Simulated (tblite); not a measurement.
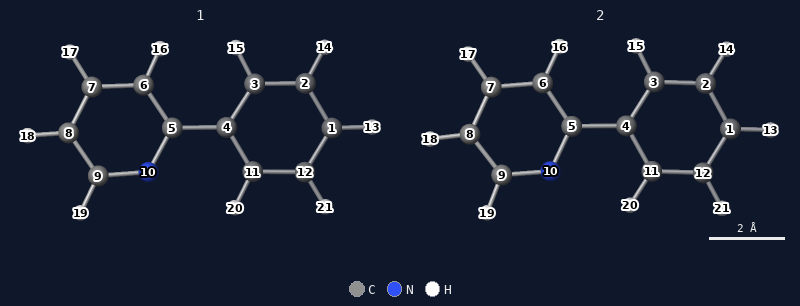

Two geometries of C$_{11}$H$_{9}$N, drawn at one scale. One is the start of a relaxation, the other its converged end. The picture is a ball-and-stick view, seen face on.

Method: tblite 0.8.0, GFN2-xTB geometry optimisation, gas phase. 

Which of the two is the end point?

Structure 2 is the relaxed one. After 33 geometry steps the energy has fallen by 4.99 kcal/mol. H19 moves most after the best rigid fit: 0.18 Å. By element the largest moves are H 0.18 Å, C 0.09 Å, N 0.06 Å. Near-neighbour distances that change, for instance: C9–N10 1.349 → 1.316 Å, C4–C11 1.377 → 1.396 Å, C11–C12 1.399 → 1.380 Å, C2–H14 1.097 → 1.081 Å. Bond angles that change, for instance: C12–C11–H20 115.8° → 120.9°, C4–C11–H20 122.9° → 118.2°, N10–C9–H19 119.8° → 115.4°. Cost: 0.29 s on 2 threads of Intel(R) Xeon(R) Platinum 8488C, with other jobs on the host.
